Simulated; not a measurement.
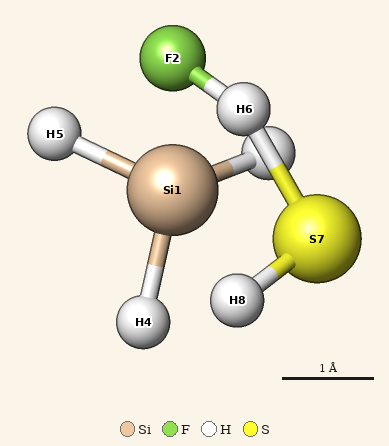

Fig. 1: The input geometry (ball-and-stick view, seen at an oblique angle; atoms are numbered from 1 in the order of the input).

**SiH5SF: molecular dynamics (part 1 of 3)**

SiH5SF, computed with RKS PBE0-D4/def2-SVP.

It belongs to a series of runs on one base structure; here: dynamics from the highest image of the converged band. Figures and captions count atoms from 1; the log counts them from 0 in places.

**The input**
```yaml
crystal:
  periodic: [false, false, false]
  atoms:
    - { symbol: Si, position_ang: [-0.521384, 0.186851, -0.606291] }
    - { symbol: F, position_ang: [1.38511, -0.223836, -0.697554] }
    - { symbol: H, position_ang: [-1.153195, -1.070153, -1.081013] }
    - { symbol: H, position_ang: [-1.485319, 1.05796, 0.139339] }
    - { symbol: H, position_ang: [-0.178958, 1.057617, -1.775295] }
    - { symbol: H, position_ang: [1.305257, -0.622115, 0.344213] }
    - { symbol: S, position_ang: [0.18418, -0.784454, 1.542247] }
    - { symbol: H, position_ang: [0.464309, 0.398129, 2.134452] }
basis:
  gaussian: { orbitals: def2-SVP }
hamiltonian:
  xc: pbe0
  dispersion: d4
md:
  timestep: 0.5
  n_steps: 200
  ensemble: nve
  temperature: 300.0
  initial_velocities: maxwell_boltzmann
  seed: 6525
```

Launch command:
```bash
dft run input.yaml --threads 2 --pin off --max-ram 3072MiB --backend cpu --events-out ev --progress --plain --runs-dir out
```

**The program's output**
```
Engine: dft, x86_64-unknown-linux-gnu
Functional definition: PBE0
  parameter a = 0.25
  parameter kappa = 0.804
  parameter beta = 0.06672455060314922
  exchange = (1 - a)*pbe_x(kappa = kappa, mu = beta*pi^2/3) + a*exact_x
  correlation = pbe_c(beta = beta)
770 factors; integrals over basis functions are off by at most 3.0e-4 eV
mean field evaluation 1: about -21491.9062 eV, gradient 2.4e1 eV
mean field evaluation 2: about -21491.1849 eV, gradient 3.4e1 eV
mean field evaluation 4: about -21492.8878 eV, gradient 1.1e0 eV
mean field evaluation 8: about -21492.8914 eV, gradient 6.7e-3 eV
mean field -21492.89144426 eV, -789.8491921716 hartree, gradient 6.3e-5 eV, S^2 0.000000; 0 other end points of the search recorded, 0 dependent functions left out
the calculation of the forces begins
reference -21492.89146685 eV, -789.8491930015 hartree; 22, 22 occupied and 53, 53 virtual orbitals, 770 factors
md step     0: t =     0.00 fs  T =   300.0 K  F+E_penalty+E_count = -21493.01065465 eV  E_kin = 0.232668 eV  conserved = -21492.77798665 eV  (22 SCF iters)
these checks for a lower state are left out or cut short: starts, cluster_reference, orbital_swaps, neighbouring_geometries, increment
770 factors; integrals over basis functions are off by at most 3.0e-4 eV
mean field evaluation 16: about -21492.8883 eV, gradient 2.2e-2 eV
mean field -21492.88834188 eV, -789.8490781611 hartree, gradient 6.4e-5 eV, S^2 0.000000; 0 other end points of the search recorded, 0 dependent functions left out
the calculation of the forces begins
reference -21492.88836444 eV, -789.8490789902 hartree; 22, 22 occupied and 53, 53 virtual orbitals, 770 factors
md step     1: t =     0.50 fs  T =   296.0 K  F+E_penalty+E_count = -21493.00749537 eV  E_kin = 0.229540 eV  conserved = -21492.77795570 eV  (23 SCF iters)
[... from here on the SCF iterations and repeated set-up lines of each step are left out, up to the last step ...]
md step     2: t =     1.00 fs  T =   285.3 K  F+E_penalty+E_count = -21492.99914701 eV  E_kin = 0.221274 eV  conserved = -21492.77787306 eV  (23 SCF iters)
md step     3: t =     1.50 fs  T =   269.7 K  F+E_penalty+E_count = -21492.98691499 eV  E_kin = 0.209161 eV  conserved = -21492.77775404 eV  (23 SCF iters)
md step     4: t =     2.00 fs  T =   251.5 K  F+E_penalty+E_count = -21492.97267277 eV  E_kin = 0.195051 eV  conserved = -21492.77762198 eV  (23 SCF iters)
md step     5: t =     2.50 fs  T =   233.4 K  F+E_penalty+E_count = -21492.95850004 eV  E_kin = 0.180999 eV  conserved = -21492.77750150 eV  (23 SCF iters)
md step     6: t =     3.00 fs  T =   217.7 K  F+E_penalty+E_count = -21492.94629152 eV  E_kin = 0.168876 eV  conserved = -21492.77741534 eV  (24 SCF iters)
md step     7: t =     3.50 fs  T =   206.3 K  F+E_penalty+E_count = -21492.93740431 eV  E_kin = 0.160026 eV  conserved = -21492.77737859 eV  (24 SCF iters)
md step     8: t =     4.00 fs  T =   199.9 K  F+E_penalty+E_count = -21492.93241872 eV  E_kin = 0.155022 eV  conserved = -21492.77739626 eV  (24 SCF iters)
md step     9: t =     4.50 fs  T =   198.0 K  F+E_penalty+E_count = -21492.93105859 eV  E_kin = 0.153596 eV  conserved = -21492.77746219 eV  (24 SCF iters)
md step    10: t =     5.00 fs  T =   199.5 K  F+E_penalty+E_count = -21492.93228800 eV  E_kin = 0.154728 eV  conserved = -21492.77756048 eV  (24 SCF iters)
md step    11: t =     5.50 fs  T =   202.3 K  F+E_penalty+E_count = -21492.93456179 eV  E_kin = 0.156893 eV  conserved = -21492.77766882 eV  (24 SCF iters)
md step    12: t =     6.00 fs  T =   204.3 K  F+E_penalty+E_count = -21492.93617545 eV  E_kin = 0.158412 eV  conserved = -21492.77776337 eV  (23 SCF iters)
md step    13: t =     6.50 fs  T =   203.5 K  F+E_penalty+E_count = -21492.93564037 eV  E_kin = 0.157817 eV  conserved = -21492.77782379 eV  (24 SCF iters)
md step    14: t =     7.00 fs  T =   198.8 K  F+E_penalty+E_count = -21492.93200590 eV  E_kin = 0.154169 eV  conserved = -21492.77783709 eV  (24 SCF iters)
md step    15: t =     7.50 fs  T =   189.9 K  F+E_penalty+E_count = -21492.92506182 eV  E_kin = 0.147261 eV  conserved = -21492.77780068 eV  (24 SCF iters)
md step    16: t =     8.00 fs  T =   177.5 K  F+E_penalty+E_count = -21492.91537642 eV  E_kin = 0.137652 eV  conserved = -21492.77772473 eV  (24 SCF iters)
md step    17: t =     8.50 fs  T =   163.1 K  F+E_penalty+E_count = -21492.90415184 eV  E_kin = 0.126526 eV  conserved = -21492.77762603 eV  (24 SCF iters)
md step    18: t =     9.00 fs  T =   148.8 K  F+E_penalty+E_count = -21492.89294383 eV  E_kin = 0.115416 eV  conserved = -21492.77752828 eV  (23 SCF iters)
md step    19: t =     9.50 fs  T =   136.5 K  F+E_penalty+E_count = -21492.88330270 eV  E_kin = 0.105851 eV  conserved = -21492.77745130 eV  (24 SCF iters)
md step    20: t =    10.00 fs  T =   127.7 K  F+E_penalty+E_count = -21492.87645072 eV  E_kin = 0.099042 eV  conserved = -21492.77740894 eV  (24 SCF iters)
md step    21: t =    10.50 fs  T =   123.3 K  F+E_penalty+E_count = -21492.87306801 eV  E_kin = 0.095664 eV  conserved = -21492.77740444 eV  (24 SCF iters)
md step    22: t =    11.00 fs  T =   123.5 K  F+E_penalty+E_count = -21492.87323561 eV  E_kin = 0.095803 eV  conserved = -21492.77743255 eV  (24 SCF iters)
md step    23: t =    11.50 fs  T =   127.7 K  F+E_penalty+E_count = -21492.87651403 eV  E_kin = 0.099031 eV  conserved = -21492.77748296 eV  (24 SCF iters)
md step    24: t =    12.00 fs  T =   134.8 K  F+E_penalty+E_count = -21492.88210274 eV  E_kin = 0.104559 eV  conserved = -21492.77754419 eV  (24 SCF iters)
md step    25: t =    12.50 fs  T =   143.7 K  F+E_penalty+E_count = -21492.88901898 eV  E_kin = 0.111412 eV  conserved = -21492.77760709 eV  (24 SCF iters)
md step    26: t =    13.00 fs  T =   152.9 K  F+E_penalty+E_count = -21492.89625183 eV  E_kin = 0.118587 eV  conserved = -21492.77766468 eV  (24 SCF iters)
md step    27: t =    13.50 fs  T =   161.4 K  F+E_penalty+E_count = -21492.90287975 eV  E_kin = 0.125169 eV  conserved = -21492.77771064 eV  (24 SCF iters)
md step    28: t =    14.00 fs  T =   168.2 K  F+E_penalty+E_count = -21492.90816165 eV  E_kin = 0.130420 eV  conserved = -21492.77774170 eV  (24 SCF iters)
md step    29: t =    14.50 fs  T =   172.6 K  F+E_penalty+E_count = -21492.91160163 eV  E_kin = 0.133847 eV  conserved = -21492.77775504 eV  (29 SCF iters)
md step    30: t =    15.00 fs  T =   174.4 K  F+E_penalty+E_count = -21492.91299753 eV  E_kin = 0.135249 eV  conserved = -21492.77774846 eV  (29 SCF iters)
md step    31: t =    15.50 fs  T =   173.7 K  F+E_penalty+E_count = -21492.91246610 eV  E_kin = 0.134744 eV  conserved = -21492.77772250 eV  (29 SCF iters)
md step    32: t =    16.00 fs  T =   171.2 K  F+E_penalty+E_count = -21492.91042932 eV  E_kin = 0.132748 eV  conserved = -21492.77768136 eV  (29 SCF iters)
md step    33: t =    16.50 fs  T =   167.5 K  F+E_penalty+E_count = -21492.90754968 eV  E_kin = 0.129918 eV  conserved = -21492.77763118 eV  (29 SCF iters)
md step    34: t =    17.00 fs  T =   163.8 K  F+E_penalty+E_count = -21492.90462074 eV  E_kin = 0.127039 eV  conserved = -21492.77758203 eV  (29 SCF iters)
md step    35: t =    17.50 fs  T =   161.0 K  F+E_penalty+E_count = -21492.90241914 eV  E_kin = 0.124876 eV  conserved = -21492.77754349 eV  (29 SCF iters)
md step    36: t =    18.00 fs  T =   159.9 K  F+E_penalty+E_count = -21492.90155969 eV  E_kin = 0.124038 eV  conserved = -21492.77752165 eV  (24 SCF iters)
md step    37: t =    18.50 fs  T =   161.0 K  F+E_penalty+E_count = -21492.90239511 eV  E_kin = 0.124876 eV  conserved = -21492.77751892 eV  (29 SCF iters)
md step    38: t =    19.00 fs  T =   164.3 K  F+E_penalty+E_count = -21492.90498675 eV  E_kin = 0.127455 eV  conserved = -21492.77753165 eV  (29 SCF iters)
md step    39: t =    19.50 fs  T =   169.7 K  F+E_penalty+E_count = -21492.90915904 eV  E_kin = 0.131606 eV  conserved = -21492.77755307 eV  (29 SCF iters)
md step    40: t =    20.00 fs  T =   176.7 K  F+E_penalty+E_count = -21492.91460330 eV  E_kin = 0.137028 eV  conserved = -21492.77757546 eV  (29 SCF iters)
md step    41: t =    20.50 fs  T =   184.9 K  F+E_penalty+E_count = -21492.92098500 eV  E_kin = 0.143390 eV  conserved = -21492.77759549 eV  (28 SCF iters)
md step    42: t =    21.00 fs  T =   193.9 K  F+E_penalty+E_count = -21492.92799988 eV  E_kin = 0.150387 eV  conserved = -21492.77761334 eV  (27 SCF iters)
md step    43: t =    21.50 fs  T =   203.4 K  F+E_penalty+E_count = -21492.93537197 eV  E_kin = 0.157740 eV  conserved = -21492.77763157 eV  (28 SCF iters)
md step    44: t =    22.00 fs  T =   213.0 K  F+E_penalty+E_count = -21492.94281975 eV  E_kin = 0.165168 eV  conserved = -21492.77765146 eV  (28 SCF iters)
md step    45: t =    22.50 fs  T =   222.3 K  F+E_penalty+E_count = -21492.95004486 eV  E_kin = 0.172375 eV  conserved = -21492.77766957 eV  (28 SCF iters)
md step    46: t =    23.00 fs  T =   230.9 K  F+E_penalty+E_count = -21492.95678736 eV  E_kin = 0.179108 eV  conserved = -21492.77767912 eV  (28 SCF iters)
md step    47: t =    23.50 fs  T =   238.9 K  F+E_penalty+E_count = -21492.96294075 eV  E_kin = 0.185269 eV  conserved = -21492.77767177 eV  (28 SCF iters)
md step    48: t =    24.00 fs  T =   246.3 K  F+E_penalty+E_count = -21492.96868356 eV  E_kin = 0.191042 eV  conserved = -21492.77764106 eV  (27 SCF iters)
md step    49: t =    24.50 fs  T =   254.0 K  F+E_penalty+E_count = -21492.97456456 eV  E_kin = 0.196976 eV  conserved = -21492.77758827 eV  (27 SCF iters)
md step    50: t =    25.00 fs  T =   263.0 K  F+E_penalty+E_count = -21492.98148600 eV  E_kin = 0.203964 eV  conserved = -21492.77752151 eV  (27 SCF iters)
md step    51: t =    25.50 fs  T =   274.8 K  F+E_penalty+E_count = -21492.99058211 eV  E_kin = 0.213129 eV  conserved = -21492.77745312 eV  (28 SCF iters)
md step    52: t =    26.00 fs  T =   290.9 K  F+E_penalty+E_count = -21493.00302490 eV  E_kin = 0.225629 eV  conserved = -21492.77739634 eV  (28 SCF iters)
md step    53: t =    26.50 fs  T =   312.6 K  F+E_penalty+E_count = -21493.01981277 eV  E_kin = 0.242451 eV  conserved = -21492.77736171 eV  (28 SCF iters)
md step    54: t =    27.00 fs  T =   340.7 K  F+E_penalty+E_count = -21493.04159855 eV  E_kin = 0.264244 eV  conserved = -21492.77735476 eV  (25 SCF iters)
md step    55: t =    27.50 fs  T =   375.5 K  F+E_penalty+E_count = -21493.06859331 eV  E_kin = 0.291218 eV  conserved = -21492.77737567 eV  (28 SCF iters)
md step    56: t =    28.00 fs  T =   416.6 K  F+E_penalty+E_count = -21493.10055292 eV  E_kin = 0.323133 eV  conserved = -21492.77742029 eV  (28 SCF iters)
md step    57: t =    28.50 fs  T =   463.3 K  F+E_penalty+E_count = -21493.13683163 eV  E_kin = 0.359348 eV  conserved = -21492.77748394 eV  (28 SCF iters)
md step    58: t =    29.00 fs  T =   514.4 K  F+E_penalty+E_count = -21493.17646915 eV  E_kin = 0.398910 eV  conserved = -21492.77755952 eV  (28 SCF iters)
md step    59: t =    29.50 fs  T =   568.2 K  F+E_penalty+E_count = -21493.21830355 eV  E_kin = 0.440665 eV  conserved = -21492.77763851 eV  (27 SCF iters, 3 dispersion substeps)
md step    60: t =    30.00 fs  T =   623.3 K  F+E_penalty+E_count = -21493.26110959 eV  E_kin = 0.483398 eV  conserved = -21492.77771170 eV  (28 SCF iters, 3 dispersion substeps)
md step    61: t =    30.50 fs  T =   678.2 K  F+E_penalty+E_count = -21493.30376965 eV  E_kin = 0.526004 eV  conserved = -21492.77776562 eV  (27 SCF iters, 3 dispersion substeps)
md step    62: t =    31.00 fs  T =   732.0 K  F+E_penalty+E_count = -21493.34548575 eV  E_kin = 0.567698 eV  conserved = -21492.77778778 eV  (28 SCF iters, 3 dispersion substeps)
md step    63: t =    31.50 fs  T =   784.2 K  F+E_penalty+E_count = -21493.38598212 eV  E_kin = 0.608213 eV  conserved = -21492.77776863 eV  (28 SCF iters, 3 dispersion substeps)
md step    64: t =    32.00 fs  T =   835.4 K  F+E_penalty+E_count = -21493.42563431 eV  E_kin = 0.647924 eV  conserved = -21492.77770987 eV  (28 SCF iters, 3 dispersion substeps)
md step    65: t =    32.50 fs  T =   886.9 K  F+E_penalty+E_count = -21493.46543608 eV  E_kin = 0.687810 eV  conserved = -21492.77762605 eV  (27 SCF iters, 3 dispersion substeps)
md step    66: t =    33.00 fs  T =   940.3 K  F+E_penalty+E_count = -21493.50677275 eV  E_kin = 0.729231 eV  conserved = -21492.77754152 eV  (27 SCF iters, 3 dispersion substeps)
md step    67: t =    33.50 fs  T =   997.4 K  F+E_penalty+E_count = -21493.55104199 eV  E_kin = 0.773558 eV  conserved = -21492.77748375 eV  (27 SCF iters, 3 dispersion substeps)
md step    68: t =    34.00 fs  T =  1059.6 K  F+E_penalty+E_count = -21493.59923128 eV  E_kin = 0.821758 eV  conserved = -21492.77747341 eV  (28 SCF iters, 3 dispersion substeps)
md step    69: t =    34.50 fs  T =  1127.0 K  F+E_penalty+E_count = -21493.65159371 eV  E_kin = 0.874075 eV  conserved = -21492.77751864 eV  (28 SCF iters, 3 dispersion substeps)
md step    70: t =    35.00 fs  T =  1199.0 K  F+E_penalty+E_count = -21493.70752141 eV  E_kin = 0.929908 eV  conserved = -21492.77761340 eV  (28 SCF iters, 3 dispersion substeps)
md step    71: t =    35.50 fs  T =  1273.8 K  F+E_penalty+E_count = -21493.76563905 eV  E_kin = 0.987898 eV  conserved = -21492.77774117 eV  (27 SCF iters, 3 dispersion substeps)
md step    72: t =    36.00 fs  T =  1348.9 K  F+E_penalty+E_count = -21493.82405601 eV  E_kin = 1.046174 eV  conserved = -21492.77788226 eV  (28 SCF iters, 3 dispersion substeps)
md step    73: t =    36.50 fs  T =  1421.7 K  F+E_penalty+E_count = -21493.88067076 eV  E_kin = 1.102651 eV  conserved = -21492.77802021 eV  (24 SCF iters, 3 dispersion substeps)
md step    74: t =    37.00 fs  T =  1489.6 K  F+E_penalty+E_count = -21493.93344044 eV  E_kin = 1.155289 eV  conserved = -21492.77815148 eV  (28 SCF iters, 3 dispersion substeps)
md step    75: t =    37.50 fs  T =  1550.2 K  F+E_penalty+E_count = -21493.98052990 eV  E_kin = 1.202274 eV  conserved = -21492.77825547 eV  (27 SCF iters, 3 dispersion substeps)
md step    76: t =    38.00 fs  T =  1601.6 K  F+E_penalty+E_count = -21494.02046112 eV  E_kin = 1.242126 eV  conserved = -21492.77833514 eV  (28 SCF iters, 3 dispersion substeps)
md step    77: t =    38.50 fs  T =  1642.4 K  F+E_penalty+E_count = -21494.05215675 eV  E_kin = 1.273772 eV  conserved = -21492.77838444 eV  (27 SCF iters, 3 dispersion substeps)
md step    78: t =    39.00 fs  T =  1671.9 K  F+E_penalty+E_count = -21494.07502183 eV  E_kin = 1.296622 eV  conserved = -21492.77839954 eV  (28 SCF iters, 3 dispersion substeps)
md step    79: t =    39.50 fs  T =  1689.9 K  F+E_penalty+E_count = -21494.08900082 eV  E_kin = 1.310622 eV  conserved = -21492.77837924 eV  (28 SCF iters, 3 dispersion substeps)
md step    80: t =    40.00 fs  T =  1697.2 K  F+E_penalty+E_count = -21494.09458219 eV  E_kin = 1.316251 eV  conserved = -21492.77833088 eV  (28 SCF iters, 3 dispersion substeps)
md step    81: t =    40.50 fs  T =  1694.8 K  F+E_penalty+E_count = -21494.09267963 eV  E_kin = 1.314408 eV  conserved = -21492.77827211 eV  (27 SCF iters, 3 dispersion substeps)
md step    82: t =    41.00 fs  T =  1684.1 K  F+E_penalty+E_count = -21494.08435543 eV  E_kin = 1.306126 eV  conserved = -21492.77822912 eV  (27 SCF iters, 3 dispersion substeps)
md step    83: t =    41.50 fs  T =  1666.2 K  F+E_penalty+E_count = -21494.07042808 eV  E_kin = 1.292201 eV  conserved = -21492.77822690 eV  (22 SCF iters, 3 dispersion substeps)
md step    84: t =    42.00 fs  T =  1641.2 K  F+E_penalty+E_count = -21494.05111204 eV  E_kin = 1.272836 eV  conserved = -21492.77827582 eV  (22 SCF iters, 3 dispersion substeps)
md step    85: t =    42.50 fs  T =  1608.5 K  F+E_penalty+E_count = -21494.02588294 eV  E_kin = 1.247521 eV  conserved = -21492.77836204 eV  (23 SCF iters, 3 dispersion substeps)
md step    86: t =    43.00 fs  T =  1566.9 K  F+E_penalty+E_count = -21493.99369726 eV  E_kin = 1.215248 eV  conserved = -21492.77844886 eV  (22 SCF iters, 3 dispersion substeps)
md step    87: t =    43.50 fs  T =  1515.1 K  F+E_penalty+E_count = -21493.95354366 eV  E_kin = 1.175053 eV  conserved = -21492.77849103 eV  (22 SCF iters, 3 dispersion substeps)
md step    88: t =    44.00 fs  T =  1452.7 K  F+E_penalty+E_count = -21493.90513228 eV  E_kin = 1.126683 eV  conserved = -21492.77844887 eV  (22 SCF iters, 3 dispersion substeps)
md step    89: t =    44.50 fs  T =  1381.2 K  F+E_penalty+E_count = -21493.84947334 eV  E_kin = 1.071167 eV  conserved = -21492.77830631 eV  (22 SCF iters, 3 dispersion substeps)
md step    90: t =    45.00 fs  T =  1303.6 K  F+E_penalty+E_count = -21493.78911762 eV  E_kin = 1.011044 eV  conserved = -21492.77807317 eV  (22 SCF iters, 3 dispersion substeps)
md step    91: t =    45.50 fs  T =  1225.2 K  F+E_penalty+E_count = -21493.72798718 eV  E_kin = 0.950204 eV  conserved = -21492.77778293 eV  (22 SCF iters, 3 dispersion substeps)
md step    92: t =    46.00 fs  T =  1151.9 K  F+E_penalty+E_count = -21493.67085338 eV  E_kin = 0.893372 eV  conserved = -21492.77748154 eV  (22 SCF iters, 3 dispersion substeps)
md step    93: t =    46.50 fs  T =  1090.1 K  F+E_penalty+E_count = -21493.62262952 eV  E_kin = 0.845417 eV  conserved = -21492.77721268 eV  (23 SCF iters, 3 dispersion substeps)
md step    94: t =    47.00 fs  T =  1045.3 K  F+E_penalty+E_count = -21493.58767412 eV  E_kin = 0.810662 eV  conserved = -21492.77701216 eV  (23 SCF iters, 3 dispersion substeps)
md step    95: t =    47.50 fs  T =  1021.6 K  F+E_penalty+E_count = -21493.56923125 eV  E_kin = 0.792329 eV  conserved = -21492.77690196 eV  (22 SCF iters, 3 dispersion substeps)
md step    96: t =    48.00 fs  T =  1021.4 K  F+E_penalty+E_count = -21493.56907844 eV  E_kin = 0.792187 eV  conserved = -21492.77689116 eV  (23 SCF iters, 3 dispersion substeps)
md step    97: t =    48.50 fs  T =  1044.9 K  F+E_penalty+E_count = -21493.58738212 eV  E_kin = 0.810405 eV  conserved = -21492.77697674 eV  (28 SCF iters, 3 dispersion substeps)
md step    98: t =    49.00 fs  T =  1090.3 K  F+E_penalty+E_count = -21493.62274299 eV  E_kin = 0.845597 eV  conserved = -21492.77714600 eV  (27 SCF iters, 3 dispersion substeps)
md step    99: t =    49.50 fs  T =  1154.0 K  F+E_penalty+E_count = -21493.67240235 eV  E_kin = 0.895025 eV  conserved = -21492.77737696 eV  (27 SCF iters, 3 dispersion substeps)
md step   100: t =    50.00 fs  T =  1231.3 K  F+E_penalty+E_count = -21493.73258914 eV  E_kin = 0.954948 eV  conserved = -21492.77764098 eV  (28 SCF iters, 3 dispersion substeps)
md step   101: t =    50.50 fs  T =  1316.6 K  F+E_penalty+E_count = -21493.79897460 eV  E_kin = 1.021070 eV  conserved = -21492.77790504 eV  (27 SCF iters, 3 dispersion substeps)
md step   102: t =    51.00 fs  T =  1404.2 K  F+E_penalty+E_count = -21493.86719282 eV  E_kin = 1.089057 eV  conserved = -21492.77813605 eV  (28 SCF iters, 3 dispersion substeps)
md step   103: t =    51.50 fs  T =  1489.3 K  F+E_penalty+E_count = -21493.93336143 eV  E_kin = 1.155056 eV  conserved = -21492.77830580 eV  (27 SCF iters, 3 dispersion substeps)
md step   104: t =    52.00 fs  T =  1568.1 K  F+E_penalty+E_count = -21493.99452082 eV  E_kin = 1.216122 eV  conserved = -21492.77839841 eV  (27 SCF iters, 3 dispersion substeps)
md step   105: t =    52.50 fs  T =  1638.1 K  F+E_penalty+E_count = -21494.04890191 eV  E_kin = 1.270479 eV  conserved = -21492.77842250 eV  (27 SCF iters, 3 dispersion substeps)
md step   106: t =    53.00 fs  T =  1698.8 K  F+E_penalty+E_count = -21494.09589717 eV  E_kin = 1.317519 eV  conserved = -21492.77837855 eV  (26 SCF iters, 3 dispersion substeps)
md step   107: t =    53.50 fs  T =  1750.4 K  F+E_penalty+E_count = -21494.13584202 eV  E_kin = 1.357533 eV  conserved = -21492.77830875 eV  (26 SCF iters, 3 dispersion substeps)
```

Run time: the PBE0-D4/def2-SVP dynamics run behind this (8 atoms in its input) took 88 s of wall time on 2 threads of AMD EPYC 9R45 (Zen 5), with a peak memory of 0.19 GiB. The host was shared with other jobs. The program was a development build.
